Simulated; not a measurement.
## Single-point calculation of NbN$_{2}$

- system: NbN$_{2}$ (3 atoms in the cell)
- method: DFT PBE, scalar-relativistic, plane waves, PAW, spin-polarised

The structure was made by swapping elements on the sites of another compound; it need not be a known phase. It belongs to a series of runs on one base structure; here: cadmium chloride type (R-3m, No. 166). Figures and captions count atoms from 1; the log counts them from 0 in places.

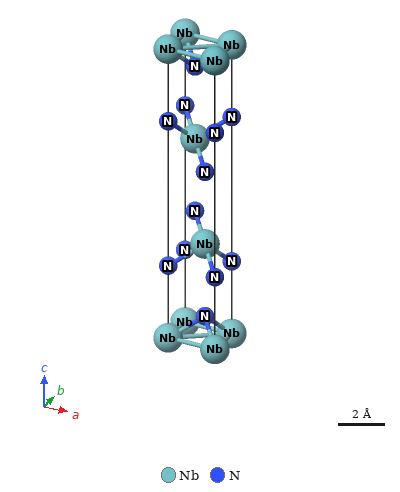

The structure as given in the input (ball-and-stick view of the cell 3 times as large as that of the calculation, set on its symmetry axes, seen slightly off an axis).

Results in brief

```tsv
quantity	value
outcome	converged
space group (tolerance 0.01 Å)	R-3m (166)
electrons treated	23
free energy	−5319.0003 eV
Fermi energy	13.192 eV
gap on the k-point mesh	none (metallic)
net moment of the cell	0.00 μB
integrated absolute moment	0.00 μB
pressure	60.49 GPa
largest force (length of the vector)	1.356 eV/Å
hardware	1 thread of Arm Neoverse V1, 24 GiB of memory available, shared host
wall time	3 s
peak memory	0.28 GiB
```

Warnings of the run: spin is on but no starting moments are given; the state was not tested for a lower one.

The input
```yaml
crystal:
  lattice:
    - [1.4362729089, 0.8292325506, 4.337911602]
    - [-1.4362729089, 0.8292325506, 4.337911602]
    - [0.0, -1.6584651012, 4.337911602]
  atoms:
    - { symbol: Nb, position: [0.0, 0.0, 0.0] }
    - { symbol: "N", position: [0.75, 0.75, 0.75] }
    - { symbol: "N", position: [0.25, 0.25, 0.25] }
basis:
  ecutwfc: 420
kpoints:
  mp_grid: { grid: [6, 6, 6] }
hamiltonian:
  xc: pbe
scf:
  occupations: { method: gaussian, width: 0.1 }
  lower_state_search: "off"
output:
  forces: true
  stress: true
  eigenvalues: true
  populations: true
magnetization:
  spin_polarized: true
```

Run as:
```bash
dft run input.yaml --threads 1 --pin off --max-ram 2560MiB --backend cpu --events-out ev --progress --plain --runs-dir out
```

Log
```
basis.fft_grid_basis auto: the FFT boxes are laid along the combinations [[1, 0, -1], [0, 1, -1], [0, 0, 1]] of the cell's own vectors, 2.873, 2.873 and 4.644 Å long. The dense box has 20×20×32 points. Along the cell's own vectors, as sized, it would have 32×32×32, 2.56 times as many. Of the 12 symmetry operations that the crystal satisfies within crystal.symmetry.tolerance (time reversal apart; of a slab, those that keep its plane) the dense box along the cell's own vectors carries 12, and the one as laid loses 8 of those. basis.fft_grid_basis: typed keeps the cell's own vectors: state it where this run's energies or levels are differenced outside the engine with another run's, or held beside a run that keeps those vectors.
band count auto-derived: 17 (N_el = 23.0; filled up to band 12; 16 by the electrons, moments and atoms)
Engine: dft, aarch64-unknown-linux-gnu
Pseudopotentials: kind: paw
Pseudopotential: Nb, paw, valence charge 13, recommended cutoff 420 eV (normal), Nb.paw
Pseudopotential: N, paw, valence charge 5, recommended cutoff 420 eV (normal), N.paw
Functional definition: PBE
  parameter kappa = 0.804
  parameter beta = 0.06672455060314922
  exchange = pbe_x(kappa = kappa, mu = beta*pi^2/3)
  correlation = pbe_c(beta = beta)
Crystal: 3 atoms, lattice volume = 30.999 Å³
Basis set: ecut = 420 eV, 615 PW (Γ), FFT grids on a1−a3, a2−a3, a3, exchange–correlation on 40×40×64 points (8 copies of the dense FFT grid, shifted against one another)
Bands: 17, of which v1, the nominal top of the filled ones, is band 12 counted from 1 (11 counted from 0)
Symmetry: 12 space group operations
Space group: R-3m (ITA 166), of the structure as read, at distance tolerance 3.1e-5 Å
k-points: 32 of 216
Non-local potential: Nb, projectors of the file, l = 0: 3, l = 1: 2, l = 2: 2, l = 3: 1
Non-local potential: N, projectors of the file, l = 0: 2, l = 1: 2, l = 2: 1
PAW form: soft (Blöchl's): semilocal exchange-correlation on the pseudo side does not see the compensation charge
PAW one-centre angular grid: Nb, 590 points (default); XC on 64 Gauss nodes
PAW one-centre angular grid: N, 110 points (default); XC on 64 Gauss nodes
Initial density: superposition of atomic densities (chi_scale 0.1, normalization cell, long waves kept (reshape's long-wave potential 0.02 eV rms))
Initial wavefunctions: pseudopotential atomic-orbital guess
Functional: x = pbe(κ = 0.804, μ = 0.2195149727645171), c = pbe(β = 0.06672455060314922)
SCF iter   1: F=—  HF=-5320.188336 eV  |F-HF|=—  |Δ(HF+E_count)|=         —  Δρ=5.88e-2 (↑5.88e-2 ↓5.88e-2)  dr2=4.06e0  dr2_m=0.00e0  M=0.000 μB ∫|m|=0.000 μB  β_m=0.30  ethr=3.10e-3  ⟨swp⟩=5.9  Hψ=3056  notcnv=0
preconditioner: auto → none  [metal: Δε(μ)=0.052 eV  Ē_g=18.639 eV  σ=0.100 eV  W_gap=0.29  n_scr=8 (ndim 8)  ℏωp=30.4 eV  f_vac=0.000  D(μ)=1.98/eV (n_scr^D=22)  sad-step TF]
SCF iter   2: F=—  HF=-5319.431645 eV  |F-HF|=—  |Δ(HF+E_count)|=   7.57e-1  Δρ=3.42e-2 (↑3.42e-2 ↓3.42e-2)  dr2=1.41e0  dr2_m=0.00e0  M=0.000 μB ∫|m|=0.000 μB  β_m=0.47  ethr=3.10e-3  ⟨swp⟩=2.9  Hψ=1149  notcnv=0  defer=35
SCF iter   3: F=—  HF=-5318.529234 eV  |F-HF|=—  |Δ(HF+E_count)|=   9.02e-1  Δρ=4.70e-2 (↑4.70e-2 ↓3.12e-2)  dr2=3.51e-1  dr2_m=3.89e-1  M=1.194 μB ∫|m|=1.194 μB  ethr=3.10e-3  ⟨swp⟩=2.5  Hψ=896  notcnv=0  defer=35
Mixer restart at iter 3: flushing history
SCF iter   4: F=—  HF=-5319.002290 eV  |F-HF|=—  |Δ(HF+E_count)|=         —  Δρ=1.94e-2 (↑1.75e-2 ↓1.94e-2)  dr2=3.78e-1  dr2_m=3.02e-2  M=0.698 μB ∫|m|=0.785 μB  β_m=0.47  ethr=1.53e-3  ⟨swp⟩=3.7  Hψ=2671  notcnv=0  defer=31
SCF iter   5: F=—  HF=-5319.041081 eV  |F-HF|=—  |Δ(HF+E_count)|=   3.88e-2  Δρ=2.20e-2 (↑2.20e-2 ↓1.54e-2)  dr2=4.29e-1  dr2_m=2.56e-2  M=0.561 μB ∫|m|=0.690 μB  β_m=0.36  ethr=1.53e-3  ⟨swp⟩=2.6  Hψ=2118  notcnv=0  defer=65
SCF iter   6: F=—  HF=-5318.962902 eV  |F-HF|=—  |Δ(HF+E_count)|=   7.82e-2  Δρ=9.29e-3 (↑9.29e-3 ↓9.28e-3)  dr2=1.12e-2  dr2_m=1.85e-2  M=0.565 μB ∫|m|=0.681 μB  β_m=0.32  ethr=1.53e-3  ⟨swp⟩=2.0  Hψ=1673  notcnv=0  defer=79
SCF iter   7: F=—  HF=-5318.977067 eV  |F-HF|=—  |Δ(HF+E_count)|=   1.42e-2  Δρ=5.94e-3 (↑5.94e-3 ↓5.77e-3)  dr2=2.09e-3  dr2_m=8.37e-3  M=0.485 μB ∫|m|=0.598 μB  β_m=0.75  ethr=4.87e-5  ⟨swp⟩=2.0  Hψ=1348  notcnv=0  defer=79
SCF iter   8: F=—  HF=-5318.990229 eV  |F-HF|=—  |Δ(HF+E_count)|=   1.32e-2  Δρ=3.84e-3 (↑3.84e-3 ↓3.41e-3)  dr2=5.85e-4  dr2_m=3.42e-3  M=0.299 μB ∫|m|=0.388 μB  β_m=0.77  ethr=9.09e-6  ⟨swp⟩=2.9  Hψ=2043  notcnv=0  defer=79
SCF iter   9: F=—  HF=-5318.997484 eV  |F-HF|=—  |Δ(HF+E_count)|=   7.25e-3  Δρ=2.95e-3 (↑2.65e-3 ↓2.95e-3)  dr2=5.92e-4  dr2_m=1.82e-3  M=0.127 μB ∫|m|=0.177 μB  β_m=0.58  ethr=2.54e-6  ⟨swp⟩=3.4  Hψ=2114  notcnv=0  defer=79
SCF iter  10: F=—  HF=-5319.000215 eV  |F-HF|=—  |Δ(HF+E_count)|=   2.73e-3  Δρ=7.03e-4 (↑6.53e-4 ↓7.03e-4)  dr2=5.66e-5  dr2_m=1.22e-4  M=0.000 μB ∫|m|=0.011 μB  β_m=0.78  ethr=2.54e-6  ⟨swp⟩=3.5  Hψ=2196  notcnv=0  defer=79
Mixer restart at iter 10: flushing history
SCF iter  11: F=—  HF=-5319.000361 eV  |F-HF|=—  |Δ(HF+E_count)|=         —  Δρ=1.71e-4 (↑1.71e-4 ↓1.71e-4)  dr2=1.67e-5  dr2_m=0.00e0  M=0.000 μB ∫|m|=0.000 μB  β_m=0.78  ethr=2.46e-7  ⟨swp⟩=5.8  Hψ=2048  notcnv=0  defer=30
SCF iter  12: F=—  HF=-5319.000326 eV  |F-HF|=—  |Δ(HF+E_count)|=   3.52e-5  Δρ=4.50e-5 (↑4.50e-5 ↓4.50e-5)  dr2=4.76e-6  dr2_m=0.00e0  M=0.000 μB ∫|m|=0.000 μB  β_m=0.70  ethr=7.28e-8  ⟨swp⟩=2.1  Hψ=958  notcnv=0  defer=30
SCF iter  13: F=—  HF=-5319.000325 eV  |F-HF|=—  |Δ(HF+E_count)|=   4.83e-7  Δρ=4.83e-5 (↑4.83e-5 ↓4.83e-5)  dr2=4.52e-6  dr2_m=0.00e0  M=0.000 μB ∫|m|=0.000 μB  β_m=0.52  ethr=2.07e-8  ⟨swp⟩=2.0  Hψ=690  notcnv=0  defer=30
SCF iter  14: F=—  HF=-5319.000324 eV  |F-HF|=—  |Δ(HF+E_count)|=   8.75e-7  Δρ=8.58e-6 (↑8.58e-6 ↓8.58e-6)  dr2=1.67e-7  dr2_m=0.00e0  M=0.000 μB ∫|m|=0.000 μB  β_m=0.52  ethr=1.97e-8  ⟨swp⟩=2.3  Hψ=640  notcnv=0  defer=30
SCF iter  15: F=-5319.000324 eV  HF=-5319.000324 eV  |F-HF|=9.14e-9  |Δ(HF+E_count)|=   4.39e-8  Δρ=2.71e-6 (↑2.71e-6 ↓2.71e-6)  dr2=1.17e-8  dr2_m=0.00e0  M=0.000 μB ∫|m|=0.000 μB  ethr=4.35e-10  ⟨swp⟩=8.6  Hψ=2094  notcnv=0
SCF 1 converged in 15 iterations: F = -5319.000324 eV  dr2 = 1.17e-8
  greatest PAW one-centre occupation: 0.999 electrons in one spin orbital (limit 2), on the Nb atom at site 0 (counted from 0), in its partial waves of l = 0
```

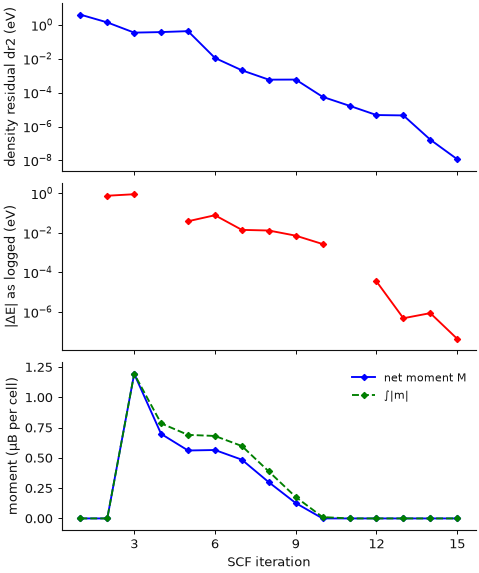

Convergence of the self-consistent field: density residual dr2, size of the energy change and magnetic moment against the SCF iteration. The residual falls almost steadily, with no more than small rises. The net moment starts and ends at 0.0 μB per cell, with excursions between 0.0 and 1.2 on the way, and ∫|m| falls to zero.

```
SCF converged after 15 iterations
Magnetization: 0.0000 μB (11.5000 up, 11.5000 down)
Absolute magnetization: 0.0000 μB (∫|ρ↑−ρ↓|)
Spin contamination: 0.0000 ħ² per cell (⟨S²⟩ above its minimum at these occupations)
Per-site moments (μB) at R_I (Å): [(0.0, 0.8173954541783637), (0.0, 0.8173954541783637), (0.0, 0.8173954541783638)]
Free energy (F): -5319.000324 eV
Harris-Foulkes:  -5319.000324 eV  (|F-HF|=9.14e-9)
Internal energy: -5318.992468 eV  (E = F + TS)
E sigma→0 (E₀):  -5318.996396 eV
Entropy (-TS):   -0.007856 eV (-2.619 meV/atom)
Fermi energy:    13.191973 eV
--- Per-component energies (eV) ---
  E_band       = -73.561612
  E_kinetic    = 668.548293
  E_local      = -1331.540878  (includes V_loc(G=0)·N_el)
  E_nonlocal   = 210.499419
  E_hartree    = 447.428810
  E_xc         = -299.610168
  E_vxc        = -370.789976  (∫ρ·V_xc dr)
  E_paw        = -3327.144512  (= ΣΔE_a)
  E_vpaw       = -145.133549  (= ΣTr[D̂ρ^β])
  E_aug_tail   = 0.000178  (compensation charges beyond the density's cutoff)
  E_ewald      = -1687.173611
  E_smearing   = -0.007856  (= −TS)
  E_closure    = 0.000000  (closes the sum)
  Σ components = -5319.000324   (vs F -5319.000324, Δ=0.00e0)
--- Forces (eV/Å), atoms counted from 1 ---
  atom   1  Nb     0.00000000     0.00000000     0.00000000
  atom   2  N      0.00000000     0.00000000     1.35635351
  atom   3  N     -0.00000000    -0.00000000    -1.35635351
  max |Σ_I F_I| component: 2.22e-16 eV/Å
--- Stress (GPa, compression-positive) ---
       77.841573       0.000000      -0.000000
        0.000000      77.841573      -0.000000
       -0.000000      -0.000000      25.773525
  P = ⅓ Tr σ = 60.4856 GPa (604.856 kbar)
--- Band table (eV; the first three rows and the last of 64) ---
  k-point 0 ↑: bands = ["-41.1435", "-17.5024", "-16.6816", "-16.6816", "-2.0615", "1.6397", "6.7907", "8.5717", "8.5717", "13.6636", "13.6636", "13.8297", "15.4502", "15.4502", "18.2393", "22.3760", "22.3760"]
  k-point 1 ↑: bands = ["-41.0815", "-17.4040", "-17.1647", "-16.7773", "-1.3752", "0.9424", "7.4130", "8.9793", "9.0101", "11.7011", "12.6720", "13.7868", "16.2040", "16.8109", "18.2677", "21.6228", "22.3259"]
  k-point 2 ↑: bands = ["-40.9550", "-18.0479", "-17.1910", "-16.9633", "-0.9391", "0.9072", "7.9731", "9.1600", "9.3605", "10.8979", "12.6104", "12.6533", "16.3067", "18.0413", "18.8150", "22.2831", "22.6197"]
  k-point 31 ↓: bands = ["-41.1431", "-17.5276", "-16.6821", "-16.6821", "-1.3751", "0.4881", "8.6738", "8.6738", "9.2461", "10.7661", "13.3910", "13.3910", "15.5433", "15.5433", "18.2561", "22.4300", "22.4300"]
--- Löwdin populations: 3 sites ---
  site symbol       q [e]    m [muB]
     0     Nb     12.0406     0.0000
     1      N      5.4256     0.0000
     2      N      5.4256     0.0000
  spilling = 0.004700 (of n_electrons = 23.000000)
```

File populations.tsv
```
# site	symbol	l	j	q_up	q_dn
# orbitals = lowdin
# n_electrons = 23.000000
# spilling = 0.004700
0	Nb	0_4S	-	0.944521	0.944521
0	Nb	0_5S	-	0.239097	0.239097
0	Nb	1_4P	-	2.983318	2.983318
0	Nb	2_4D	-	1.853380	1.853380
1	N	0_2S	-	0.799558	0.799558
1	N	1_2P	-	1.913259	1.913259
2	N	0_2S	-	0.799558	0.799558
2	N	1_2P	-	1.913259	1.913259
```

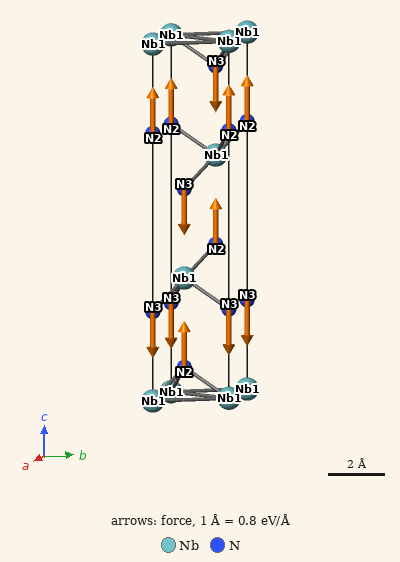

Forces on the atoms as orange arrows (ball-and-stick view of the cell 3 times as large as that of the calculation, set on its symmetry axes, seen slightly off an axis; atoms are numbered from 1 in the order of the input). The largest act on N2, N3 (1.36 eV/Å). The geometry is not a stationary point of this energy.

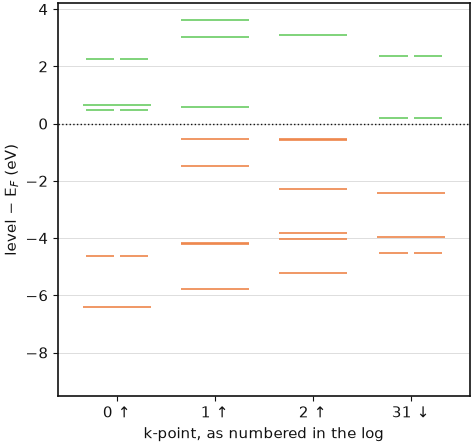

Kohn–Sham levels near the Fermi level (dotted) at the few k-points that the log prints; levels within 0.02 eV of each other stand side by side. The system is metallic on the full mesh.
